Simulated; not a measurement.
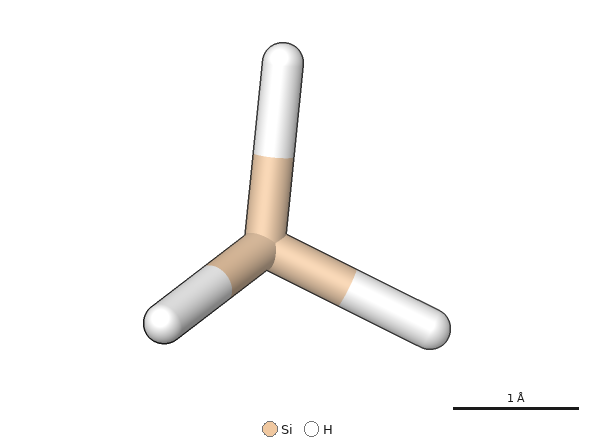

Stick drawing of a structure.

The species is neutral and a spin doublet. The computed structure is the end point of a PBE0-D4/def2-TZVP optimisation.

Question: Give the formula.

Answer: SiH₃, 4 atoms: 1 silicon and 3 hydrogen.

Question: How many bonds of each kind are drawn?

Answer: 3 Si–H. Sticks follow a distance rule.

Question: What is the point group of this geometry?

Answer: C3v.

Question: How many atoms are distinct by symmetry?

Answer: 2: 1 Si, 3 H.

The PBE0-D4/def2-TZVP relaxation behind this (4 atoms in its input) took 0.65 s on 2 threads of AMD EPYC 9R45. The host was shared, so the time is rough. The program was a development build.
